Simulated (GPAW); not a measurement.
## How the functional moves the magnetism of free-standing triangular W monolayer, spacing 2.904 A

Two starts of free-standing triangular W monolayer, spacing 2.904 A are run at each set of the functional. What moves?

Method: several functionals; plane waves with GPAW's PAW setups, scalar-relativistic, in GPAW 26.7.0.

### 1. The starting structure

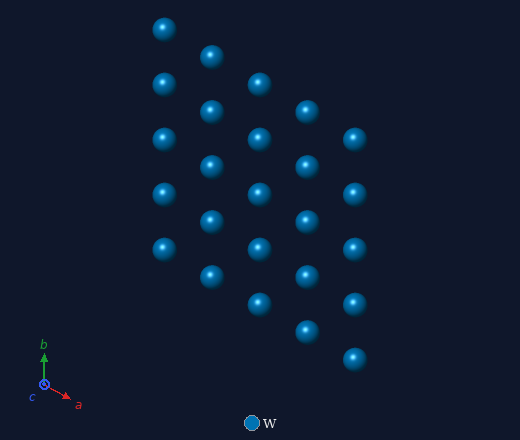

The starting structure, seen from above (tungsten blue). 4×4×1 cells are drawn. Some periodic images of atoms are drawn too.

The cell holds 1 atom: 1 W. Cell: a = 2.904 Å, b = 2.904 Å, c = 14.000 Å, α = 90.0°, β = 90.0°, γ = 120.0°. model lattice. Vacuum lies along c.

### 2. Set 1 (LDA), start ferro +

Each set takes another functional on the same cell and mesh.

The input, order1.py:

```python
import json
import numpy as np
from ase import Atoms
from ase.parallel import paropen, parprint
from gpaw import GPAW

atoms = Atoms(['W'],
    cell=[[2.904, 0.0, 0.0],
         [-1.452, 2.514938, 0.0],
         [0.0, 0.0, 14.0]],
    scaled_positions=[[0.0, 0.0, 0.5]],
    pbc=True,
    magmoms=[1.0])
atoms.calc = GPAW(mode={'name': 'pw', 'ecut': 600},
    xc='LDA',
    kpts={'size': (10, 10, 1), 'gamma': True},
    occupations={'name': 'fermi-dirac', 'width': 0.1},
    convergence={'density': 1e-05, 'energy': 1e-05},
    maxiter=200,
    symmetry={'tolerance': 1e-4},
    txt='order1.txt')
e = atoms.get_potential_energy(force_consistent=True)
res = {'free_energy': e, 'energy_sigma0': atoms.get_potential_energy(), 'fermi_energy': atoms.calc.get_fermi_level()}
res['moments'] = atoms.get_magnetic_moments().tolist()
res['total'] = atoms.get_magnetic_moment()
parprint('site moments (muB):', np.round(res['moments'], 3))
parprint(f"total moment: {res['total']:.3f} muB")
parprint(f'free energy: {e:.6f} eV')
atoms.calc.write('order1.gpw')
with paropen('results.json', 'w') as f:
    json.dump(res, f)
```

Command:

```sh
> OMP_NUM_THREADS=1 python3 order1.py > order1.log
```

The log of the run:

```text
site moments (muB): [0.]
total moment: 0.000 muB
free energy: -8.820060 eV

--- order1.txt ---
Input parameters:
  mode=PW(ecut=600),
  convergence={'density': 1e-05, 'energy': 1e-05},
  kpts=MonkhorstPack(size=(10, 10, 1), gamma=True),
  maxiter=200,
  occupations=Occupations(name='fermi-dirac', width=0.1),
  symmetry=Symmetry(tolerance=0.0001),
  xc=XC(name='LDA')

Diagonalizing LCAO Hamiltonian
Converting LCAO to pw mode

       W

Atoms  # Å, Bohr magnetons
|   | symbol |        x |        y |        z |    initial magnetic moments |
|---|--------|----------|----------|----------|-----------------------------|
| 0 |      W | 0.000000 | 0.000000 | 7.000000 | ( 0.0000,  0.0000,  1.0000) |

Unit cell  # Å
| periodic |         x |        y |         z |   lengths |     angles |
|----------|-----------|----------|-----------|-----------|------------|
|      yes |  2.904000 | 0.000000 |  0.000000 |  2.904000 |  90.000000 |
|      yes | -1.452000 | 2.514938 |  0.000000 |  2.904000 |  90.000000 |
|      yes |  0.000000 | 0.000000 | 14.000000 | 14.000000 | 119.999998 |

Number of symmetries: 24

BZ-sampling:
  Number of BZ points: 100
  Number of IBZ points: 14

  Monkhorst-Pack size: [10, 10, 1]
  Monkhorst-Pack shift: [0.05, 0.05, 0.0]

Plane wave coefficients: 3434
Cutoff: 600.0 eV

Spin-components: 2 (collinear spins)
Bands:           13
Projectors:      6
Spin-degeneracy: 1
Datatype:        complex128

Parallelization:
  kpt:    1
  domain: 1
  band:   1

Density:
  Valence electrons: 14.0
  Components: 2
  Grid points: [18 18 80]
  Charge: 0.0  # |e|

Potential:
  Grid points: [18 18 80]

[... setups left out ...]
Reference energy: -438516.106214  # eV

eigensolver:
  PPCG
  Converge bands: occupied
  niter=2

density mixing:
  MSR1-Mixer
  Pratt-step length: 0.05
  Maximum mixing coefficient: 0.75
  Old densities: 10
  SVD Regularization: 0.005
  Good broyden scale: 1.0
  Trust region scale: 1.0
  Backstep threshold: 4.0
  History deletion threshold: 6.0
  Fourier metric: weight=20.0, sigma=0.015

occupation numbers:
  Fermi-Dirac:
    width: 0.1000  # eV

poisson solver:
  ecut: 4800.0  # eV

xc functional:
  name: None

convergence criteria:
- Maximum integral of absolute [dens]ity change: 1e-05 electrons / valence electron
- Maximum [total energy] change in last 3 cyles: 1e-05 eV / valence electron
- Maximum integral of absolute [eigenst]ate change: 4e-08 eV^2 / valence electron
maximum number of iterations: 200

SCF iterations
|iter     |      energy | eigst |  dens |  magmom |
|---------|-------------|-------|-------|---------|
|iter:   1|       0s |   -9.220342 | -0.11 |       |  +1.0010|
|iter:   2|       1s |   -9.142783 | -1.43 | -0.88 |  +0.9678|
|iter:   3|       2s |   -8.767085 | -1.14 | -0.91 |  +0.5211|
|iter:   4|       3s |   -8.781690 | -2.68 | -1.51 |  +0.3621|
|iter:   5|       5s |   -8.794241 | -3.26 | -1.69 |  +0.0834|
|iter:   6|       6s |   -8.795350 | -4.09 | -2.34 |  +0.0326|
|iter:   7|       7s |   -8.795427 | -4.68 | -2.73 |  +0.0055|
|iter:   8|       8s |   -8.795459c| -5.27 | -3.16 |  +0.0021|
|iter:   9|      10s |   -8.795473c| -5.79 | -3.50 |  -0.0002|
|iter:  10|      11s |   -8.795470c| -6.40 | -4.11 |  +0.0001|
|iter:  11|      12s |   -8.795470c| -6.91 | -4.65 |  -0.0000|
|iter:  12|      13s |   -8.795470c| -7.31 | -5.57c|  +0.0000|
|iter:  13|      13s |   -8.795470c| -7.70c| -5.91c|  +0.0000|

Converged in 13 steps
Energy contributions relative to reference atoms: (reference = -438516.106214)

Energy contributions:
  Kinetic:         -21.318325
  Coulomb:          16.915962
  Zero:             -0.076692
  External:          0.000000
  Xc:               -4.291825
  Entropy:          -0.049180
  Spinorbit:         0.000000
  ----------------------------
  Free energy:      -8.820060
  Extrapolated:     -8.795470

dipole moment: (-5.428544, -9.402514, 0.000014)  # |e|*Ang

Total magnetic moment: (0.000000, 0.000000, 0.000001)

Local magnetic moments
|        x |        y |        z |
|----------|----------|----------|
| 0.000000 | 0.000000 | 0.000000 |  # W    0

Fermi level: -2.379
Eigenvalues  # (at kpt = [0.000, 0.000, 0.000])
| band index |      eig [eV] | occ [0-1] |      eig [eV] | occ [0-1] |
|------------|---------------|-----------|---------------|-----------|
|          0 |       -76.308 |     1.000 |       -76.308 |     1.000 |
|          1 |       -40.960 |     1.000 |       -40.960 |     1.000 |
|          2 |       -40.142 |     1.000 |       -40.142 |     1.000 |
|          3 |       -40.142 |     1.000 |       -40.142 |     1.000 |
|          4 |        -8.254 |     1.000 |        -8.254 |     1.000 |
|          5 |        -3.555 |     1.000 |        -3.555 |     1.000 |
|          6 |        -2.262 |     0.238 |        -2.262 |     0.238 |
|          7 |        -2.262 |     0.238 |        -2.262 |     0.238 |
|          8 |        -1.603 |     0.000 |        -1.603 |     0.000 |
|          9 |         0.284 |     0.000 |         0.284 |     0.000 |
|         10 |         0.284 |     0.000 |         0.284 |     0.000 |
|         11 |         2.689 |     0.000 |         2.689 |     0.000 |
|         12 |         3.584 |     0.000 |         3.584 |     0.000 |

No gap
No difference between direct/indirect transitions
```

It took 18 s on 1 MPI rank of AMD EPYC 7R13 (Zen 3), shared host; peak memory 0.21 GiB.

The spin moment in the augmentation sphere vanishes on all atoms.

This step gave:

```
final state : non-magnetic
```

After 13 cycles the seed has died away: no moment is left.

### 3. Set 1 (LDA), start antiferro q=(0,1/2,0) +-

The second start gives the energy difference between the two end states, the quantity that is followed from set to set. Its q is in fractions of the reciprocal vectors of the first run's cell.

order2.py is the script of step 2 with these lines changed:

```diff
@@ -6,12 +6,13 @@
 
-atoms = Atoms(['W'],
+atoms = Atoms(['W', 'W'],
     cell=[[2.904, 0.0, 0.0],
-         [-1.452, 2.514938, 0.0],
+         [-2.904, 5.029876, 0.0],
          [0.0, 0.0, 14.0]],
-    scaled_positions=[[0.0, 0.0, 0.5]],
+    scaled_positions=[[0.0, 0.0, 0.5],
+         [0.0, 0.5, 0.5]],
     pbc=True,
-    magmoms=[1.0])
+    magmoms=[1.0, -1.0])
 atoms.calc = GPAW(mode={'name': 'pw', 'ecut': 600},
     xc='LDA',
-    kpts={'size': (10, 10, 1), 'gamma': True},
+    kpts={'size': (10, 5, 1), 'gamma': True},
     occupations={'name': 'fermi-dirac', 'width': 0.1},
@@ -20,3 +21,3 @@
     symmetry={'tolerance': 1e-4},
-    txt='order1.txt')
+    txt='order2.txt')
 e = atoms.get_potential_energy(force_consistent=True)
@@ -28,3 +29,3 @@
 parprint(f'free energy: {e:.6f} eV')
-atoms.calc.write('order1.gpw')
+atoms.calc.write('order2.gpw')
 with paropen('results.json', 'w') as f:
```

Command:

```sh
> OMP_NUM_THREADS=1 python3 order2.py > order2.log
```

The log of the run:

```text
site moments (muB): [ 0. -0.]
total moment: 0.000 muB
free energy: -17.640117 eV

--- order2.txt ---
Input parameters:
  mode=PW(ecut=600),
  convergence={'density': 1e-05, 'energy': 1e-05},
  kpts=MonkhorstPack(size=(10, 5, 1), gamma=True),
  maxiter=200,
  occupations=Occupations(name='fermi-dirac', width=0.1),
  symmetry=Symmetry(tolerance=0.0001),
  xc=XC(name='LDA')

Diagonalizing LCAO Hamiltonian
Converting LCAO to pw mode

         W
          W

Atoms  # Å, Bohr magnetons
|   | symbol |         x |        y |        z |    initial magnetic moments |
|---|--------|-----------|----------|----------|-----------------------------|
| 0 |      W |  0.000000 | 0.000000 | 7.000000 | ( 0.0000,  0.0000,  1.0000) |
| 1 |      W | -1.452000 | 2.514938 | 7.000000 | ( 0.0000,  0.0000, -1.0000) |

Number of symmetries: 4

BZ-sampling:
  Number of BZ points: 50
  Number of IBZ points: 26

  Monkhorst-Pack size: [10, 5, 1]
  Monkhorst-Pack shift: [0.05, 0.0, 0.0]

Plane wave coefficients: 6864
Cutoff: 600.0 eV

Spin-components: 2 (collinear spins)
Bands:           21
Projectors:      12
Spin-degeneracy: 1
Datatype:        complex128

Parallelization:
  kpt:    1
  domain: 1
  band:   1

Density:
  Valence electrons: 28.0
  Components: 2
  Grid points: [18 35 80]
  Charge: 0.0  # |e|

Potential:
  Grid points: [18 35 80]

[... setups left out ...]
Reference energy: -877032.212428  # eV

convergence criteria:
- Maximum integral of absolute [dens]ity change: 1e-05 electrons / valence electron
- Maximum [total energy] change in last 3 cyles: 1e-05 eV / valence electron
[...]
|iter:  15|      95s |  -17.590937c| -6.53 | -4.78 |  +0.0000|
|iter:  16|     102s |  -17.590937c| -6.98 | -5.19c|  +0.0000|
|iter:  17|     108s |  -17.590937c| -7.38 | -5.75c|  +0.0000|
|iter:  18|     111s |  -17.590937c| -7.64c| -6.20c|  +0.0000|

Converged in 18 steps
Energy contributions relative to reference atoms: (reference = -877032.212428)

Energy contributions:
  Kinetic:         -42.636644
  Coulomb:          33.831897
  Zero:             -0.153367
  External:          0.000000
  Xc:               -8.583643
  Entropy:          -0.098360
  Spinorbit:         0.000000
  ----------------------------
  Free energy:     -17.640117
  Extrapolated:    -17.590937

dipole moment: (-10.857090, -18.805024, 0.000028)  # |e|*Ang

Total magnetic moment: (0.000000, 0.000000, 0.000005)

Local magnetic moments
|        x |        y |         z |
|----------|----------|-----------|
| 0.000000 | 0.000000 |  0.000009 |  # W    0
| 0.000000 | 0.000000 | -0.000005 |  # W    1

Fermi level: -2.379
Eigenvalues  # (at kpt = [0.000, 0.000, 0.000])
| band index |      eig [eV] | occ [0-1] |      eig [eV] | occ [0-1] |
|------------|---------------|-----------|---------------|-----------|
|          0 |       -76.308 |     1.000 |       -76.308 |     1.000 |
|        ... |               |           |               |           |
|          4 |       -40.834 |     1.000 |       -40.834 |     1.000 |
|          5 |       -40.309 |     1.000 |       -40.309 |     1.000 |
|          6 |       -40.142 |     1.000 |       -40.142 |     1.000 |
|          7 |       -40.142 |     1.000 |       -40.142 |     1.000 |
[...]
|         17 |         0.077 |     0.000 |         0.077 |     0.000 |
|         18 |         0.284 |     0.000 |         0.284 |     0.000 |
|         19 |         0.284 |     0.000 |         0.284 |     0.000 |
|         20 |         2.468 |     0.000 |         2.468 |     0.000 |

No gap
No difference between direct/indirect transitions
```

Run time: 2.1 min. Hardware: 1 MPI rank; peak memory 0.39 GiB.

The spin moment in the augmentation sphere vanishes on all atoms.

This step gave:

| Property | Result |
| --- | --- |
| final state | non-magnetic |

This start lies +0.0 meV a seeded atom from the first; its moments have collapsed.

### 4. Set 2 (PBE), start ferro +

order1.py is the script of step 2 with these lines changed:

```diff
@@ -14,3 +14,3 @@
 atoms.calc = GPAW(mode={'name': 'pw', 'ecut': 600},
-    xc='LDA',
+    xc='PBE',
     kpts={'size': (10, 10, 1), 'gamma': True},
```

Command:

```sh
> OMP_NUM_THREADS=1 python3 order1.py > order1.log
```

The log of the run:

```text
site moments (muB): [0.]
total moment: 0.000 muB
free energy: -8.127452 eV

--- order1.txt ---
Input parameters:
  mode=PW(ecut=600),
  convergence={'density': 1e-05, 'energy': 1e-05},
  kpts=MonkhorstPack(size=(10, 10, 1), gamma=True),
  maxiter=200,
  occupations=Occupations(name='fermi-dirac', width=0.1),
  symmetry=Symmetry(tolerance=0.0001),
  xc=XC(name='PBE')

Diagonalizing LCAO Hamiltonian
[...]
|          3 |       -39.901 |     1.000 |       -39.901 |     1.000 |
|          4 |        -7.989 |     1.000 |        -7.989 |     1.000 |
[...]
|          9 |         0.584 |     0.000 |         0.584 |     0.000 |
|         10 |         0.584 |     0.000 |         0.584 |     0.000 |
|         11 |         2.726 |     0.000 |         2.726 |     0.000 |
|         12 |         3.590 |     0.000 |         3.590 |     0.000 |

No gap
No difference between direct/indirect transitions


[key lines of the parts left out:]
Free energy:      -8.127452
Converged in 14 steps
dipole moment: (-5.415966, -9.380729, 0.000014)  # |e|*Ang
Fermi level: -2.083
```

It took 20 s on 1 MPI rank; peak memory 0.22 GiB.

This step gave:

| Quantity | Value |
| --- | --- |
| final state | non-magnetic |

After 14 cycles the seed has died away: no moment is left.

### 5. Set 2 (PBE), start antiferro q=(0,1/2,0) +-

order2.py is the script of step 3 with these lines changed:

```diff
@@ -15,3 +15,3 @@
 atoms.calc = GPAW(mode={'name': 'pw', 'ecut': 600},
-    xc='LDA',
+    xc='PBE',
     kpts={'size': (10, 5, 1), 'gamma': True},
```

Command:

```sh
> OMP_NUM_THREADS=1 python3 order2.py > order2.log
```

The log of the run:

```text
site moments (muB): [ 0.599 -0.599]
total moment: -0.000 muB
free energy: -16.301136 eV

--- order2.txt ---
Input parameters:
  mode=PW(ecut=600),
  convergence={'density': 1e-05, 'energy': 1e-05},
  kpts=MonkhorstPack(size=(10, 5, 1), gamma=True),
  maxiter=200,
  occupations=Occupations(name='fermi-dirac', width=0.1),
  symmetry=Symmetry(tolerance=0.0001),
  xc=XC(name='PBE')

Diagonalizing LCAO Hamiltonian
[...]
|          6 |       -39.766 |     1.000 |       -39.766 |     1.000 |
|          7 |       -39.730 |     1.000 |       -39.730 |     1.000 |
[...]
|         17 |         0.302 |     0.000 |         0.302 |     0.000 |
|         18 |         0.729 |     0.000 |         0.729 |     0.000 |
|         19 |         0.784 |     0.000 |         0.784 |     0.000 |
|         20 |         2.853 |     0.000 |         2.853 |     0.000 |

No gap
No difference between direct/indirect transitions


[key lines of the parts left out:]
Free energy:     -16.301136
Converged in 18 steps
dipole moment: (-10.829766, -18.757698, 0.000028)  # |e|*Ang
Fermi level: -2.094
```

Elapsed: 2.1 min, on 1 MPI rank; peak memory 0.41 GiB.

Read from the output:

- magnetization: 0 μB
- final state: antiferromagnetic
- largest moment: 0.5987 μB

This start lies -23.1 meV a seeded atom from the first, a change of -23.1 meV since set 1; its largest moment is 0.599 μB.

### 6. Set 3 (revPBE), start ferro +

order1.py is the script of step 4 with these lines changed:

```diff
@@ -14,3 +14,3 @@
 atoms.calc = GPAW(mode={'name': 'pw', 'ecut': 600},
-    xc='PBE',
+    xc='revPBE',
     kpts={'size': (10, 10, 1), 'gamma': True},
```

Command:

```sh
> OMP_NUM_THREADS=1 python3 order1.py > order1.log
```

The log of the run:

```text
site moments (muB): [0.]
total moment: 0.000 muB
free energy: -7.834802 eV

--- order1.txt ---
Input parameters:
  mode=PW(ecut=600),
  convergence={'density': 1e-05, 'energy': 1e-05},
  kpts=MonkhorstPack(size=(10, 10, 1), gamma=True),
  maxiter=200,
  occupations=Occupations(name='fermi-dirac', width=0.1),
  symmetry=Symmetry(tolerance=0.0001),
  xc=XC(name='revPBE')

Diagonalizing LCAO Hamiltonian
[...]
|          3 |       -39.827 |     1.000 |       -39.827 |     1.000 |
|          4 |        -7.894 |     1.000 |        -7.894 |     1.000 |
[...]
|          9 |         0.678 |     0.000 |         0.678 |     0.000 |
|         10 |         0.678 |     0.000 |         0.678 |     0.000 |
|         11 |         2.687 |     0.000 |         2.687 |     0.000 |
|         12 |         3.534 |     0.000 |         3.534 |     0.000 |

No gap
No difference between direct/indirect transitions


[key lines of the parts left out:]
Free energy:      -7.834802
Converged in 14 steps
dipole moment: (-5.410407, -9.371100, 0.000014)  # |e|*Ang
Fermi level: -1.982
```

Elapsed: 21 s, on 1 MPI rank; peak memory 0.22 GiB.

Numbers from this step:

```yaml
final_state: non-magnetic
```

After 14 cycles the seed has died away: no moment is left.

### 7. Set 3 (revPBE), start antiferro q=(0,1/2,0) +-

order2.py is the script of step 5 with these lines changed:

```diff
@@ -15,3 +15,3 @@
 atoms.calc = GPAW(mode={'name': 'pw', 'ecut': 600},
-    xc='PBE',
+    xc='revPBE',
     kpts={'size': (10, 5, 1), 'gamma': True},
```

Command:

```sh
> OMP_NUM_THREADS=1 python3 order2.py > order2.log
```

The log of the run:

```text
site moments (muB): [ 0.722 -0.722]
total moment: -0.000 muB
free energy: -15.756440 eV

--- order2.txt ---
Input parameters:
  mode=PW(ecut=600),
  convergence={'density': 1e-05, 'energy': 1e-05},
  kpts=MonkhorstPack(size=(10, 5, 1), gamma=True),
  maxiter=200,
  occupations=Occupations(name='fermi-dirac', width=0.1),
  symmetry=Symmetry(tolerance=0.0001),
  xc=XC(name='revPBE')

Diagonalizing LCAO Hamiltonian
[...]
|          6 |       -39.644 |     1.000 |       -39.644 |     1.000 |
|          7 |       -39.601 |     1.000 |       -39.601 |     1.000 |
[...]
|         17 |         0.381 |     0.000 |         0.381 |     0.000 |
|         18 |         0.883 |     0.000 |         0.883 |     0.000 |
|         19 |         0.969 |     0.000 |         0.969 |     0.000 |
|         20 |         2.968 |     0.000 |         2.968 |     0.000 |

No gap
No difference between direct/indirect transitions


[key lines of the parts left out:]
Free energy:     -15.756440
Converged in 18 steps
dipole moment: (-10.817441, -18.736349, 0.000028)  # |e|*Ang
Fermi level: -2.010
```

The job ended after 2.1 min (1 MPI rank; peak memory 0.41 GiB).

This step gave:

```yaml
magnetization: 0 μB
final_state: antiferromagnetic
largest_moment: 0.7219 μB
```

This start lies -43.4 meV a seeded atom from the first, a change of -20.3 meV since set 2; its largest moment is 0.722 μB.

### 8. Set 4 (RPBE), start ferro +

order1.py is the script of step 6 with these lines changed:

```diff
@@ -14,3 +14,3 @@
 atoms.calc = GPAW(mode={'name': 'pw', 'ecut': 600},
-    xc='revPBE',
+    xc='RPBE',
     kpts={'size': (10, 10, 1), 'gamma': True},
```

Command:

```sh
> OMP_NUM_THREADS=1 python3 order1.py > order1.log
```

The log of the run:

```text
site moments (muB): [0.]
total moment: 0.000 muB
free energy: -7.779819 eV

--- order1.txt ---
Input parameters:
  mode=PW(ecut=600),
  convergence={'density': 1e-05, 'energy': 1e-05},
  kpts=MonkhorstPack(size=(10, 10, 1), gamma=True),
  maxiter=200,
  occupations=Occupations(name='fermi-dirac', width=0.1),
  symmetry=Symmetry(tolerance=0.0001),
  xc=XC(name='RPBE')

Diagonalizing LCAO Hamiltonian
[...]
|          3 |       -39.816 |     1.000 |       -39.816 |     1.000 |
|          4 |        -7.873 |     1.000 |        -7.873 |     1.000 |
[...]
|          9 |         0.696 |     0.000 |         0.696 |     0.000 |
|         10 |         0.696 |     0.000 |         0.696 |     0.000 |
|         11 |         2.659 |     0.000 |         2.659 |     0.000 |
|         12 |         3.487 |     0.000 |         3.487 |     0.000 |

No gap
No difference between direct/indirect transitions


[key lines of the parts left out:]
Free energy:      -7.779819
Converged in 14 steps
dipole moment: (-5.408397, -9.367619, 0.000014)  # |e|*Ang
Fermi level: -1.960
```

Wall time 21 s (1 MPI rank); peak memory 0.22 GiB.

Numbers from this step:

```
final state : non-magnetic
```

After 14 cycles the seed has died away: no moment is left.

(Part 1 of 2 ends here.)

[Logs and program files are shortened in this print: banners, set-up blocks, solver, clock and traceback lines can be left out without a mark of their own.]

[Logs are printed without paths, hosts, clocks, repeated set-up lines and the standing remarks that a program may print on its own settings, such as how far it seeks lower states.]

[Hosts, paths, dates, database ids (printed as entryN), source tags and the programs' standing remarks are cut or masked in the printed files.]

[Where a cell is said to come from a database of computed structures, the database is the Materials Project.]
